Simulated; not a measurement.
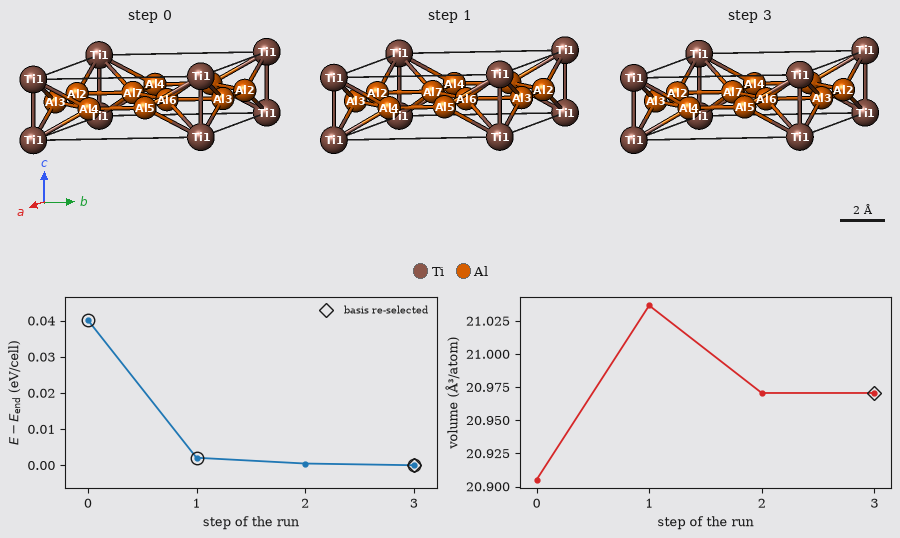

Frames of a relaxation of crystalline TiAl6 (a generated structure, set up in P6/mmm) (coarse preliminary run), marked on the history of the run. A ball-and-stick model of the cell of the calculation, seen slightly off an axis.

All numbers below come from an electronic-structure code, DFT PBE, scalar-relativistic, plane waves, PAW.

The input:
```yaml
crystal:
  lattice:
    - [7.7354495367, 0.0, 0.0]
    - [-3.8677247683, 6.6990958085, 0.0]
    - [0.0, 0.0, 2.823894166]
  atoms:
    - { symbol: Ti, position: [0.0, 0.0, 0.0] }
    - { symbol: Al, position: [0.3334202038, 0.0, 0.5] }
    - { symbol: Al, position: [0.6665797962, 0.0, 0.5] }
    - { symbol: Al, position: [0.0, 0.3334202038, 0.5] }
    - { symbol: Al, position: [0.0, 0.6665797962, 0.5] }
    - { symbol: Al, position: [0.6665797962, 0.6665797962, 0.5] }
    - { symbol: Al, position: [0.3334202038, 0.3334202038, 0.5] }
basis:
  ecutwfc: 420
kpoints:
  mp_grid: { grid: [3, 3, 6] }
hamiltonian:
  xc: pbe
scf:
  occupations: { method: gaussian, width: 0.1 }
  lower_state_search: "off"
output:
  forces: true
  stress: true
  eigenvalues: true
relax:
  adjacent_minimum: "off"
  f_tol: 0.04
  max_steps: 70
  cell: { stress_tol: 0.4 }
```

Command:
```bash
dft run input.yaml --threads 1 --pin off --max-ram 2048MiB --backend cpu --events-out ev --progress --plain --runs-dir out
```

Describe the path.

No atom moves by more than 0.005 Å relative to the cell. The drawn cell changes as follows: a = b 7.735 → 7.663 Å (−0.9 %), c 2.824 → 2.886 Å (+2.2 %); the volume changes by +0.3 %. Near-neighbour distances that change, for instance: Al2–Al2 2.824 → 2.886 Å, Ti1–Ti1 2.824 → 2.886 Å, Al2–Al5 2.579 → 2.552 Å, Al2–Al3 2.577 → 2.560 Å. The space group stays P6/mmm (No. 191). The energy falls by 40.2 meV per cell of the calculation in 2 accepted moves (3 points after the start). The largest force component goes from 0.043 to 0.00082 eV/Å. The pressure goes from −0.27 to −0.05 GPa. The SCF was repeated once at an unchanged geometry on a basis and grid sized afresh for the cell, which shifted the energy by 0.5 meV per cell of the calculation at most. The run took 8.5 s on 1 thread of Intel(R) Xeon(R) 6975P-C (Granite Rapids), with other jobs on the host, peak memory 0.43 GiB. Energy changes below include the shifts from bases selected anew. From step 0 to 1: volume +0.6 %, energy −38.1 meV per cell of the calculation. From step 1 to 3: volume −0.3 %, energy −2.1 meV per cell of the calculation.

Limits of the set-up: the k-point mesh may be coarse for a cell with partly filled bands.
